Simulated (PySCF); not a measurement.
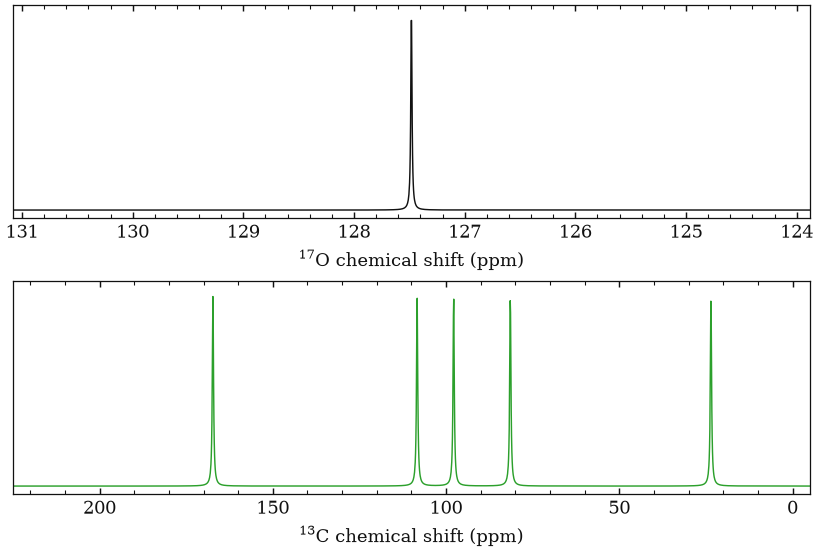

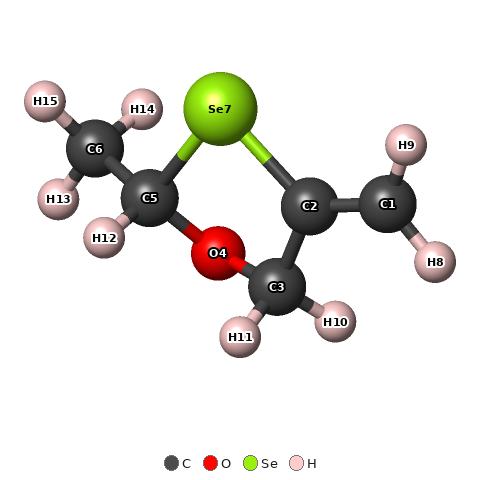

Spectrum and numbered structure of C₅H₈OSe, SMILES C=C1CO[C@H](C)[Se]1. GIAO shifts, PBE0/pcSseg-1, PySCF 2.14.0, at a GFN2-xTB geometry (no frequency check), against H₂O for ¹⁷O and TMS for ¹³C computed at the same level (¹⁷O: a single water molecule, while the usual scale starts at liquid water and gives values some tens of ppm lower). Gas phase, fully decoupled, line heights follow the number of nuclei, widths are arbitrary (no quadrupolar broadening); values of one conformer, averaged over methyl-type rotors and exact or near symmetry; other conformers aren't averaged in.

Question: Where does the ¹⁷O line lie?

Answer: At 127.5 ppm (O4).

Question: Which ¹³C nuclei are the least shielded, and which the most?

Answer: Least shielded: C2 at 167.3 ppm. Most shielded: C6 at 23.5 ppm.

Known limits of this run: the tight-binding geometry is rougher than a DFT one and adds to the error; relativity, spin-orbit coupling included, is left out, which matters for Se nuclei and their neighbours.

The PBE0/pcSseg-1 NMR shielding run behind this (15 atoms in its input) took 46 s of wall time on one thread (processor not recorded).
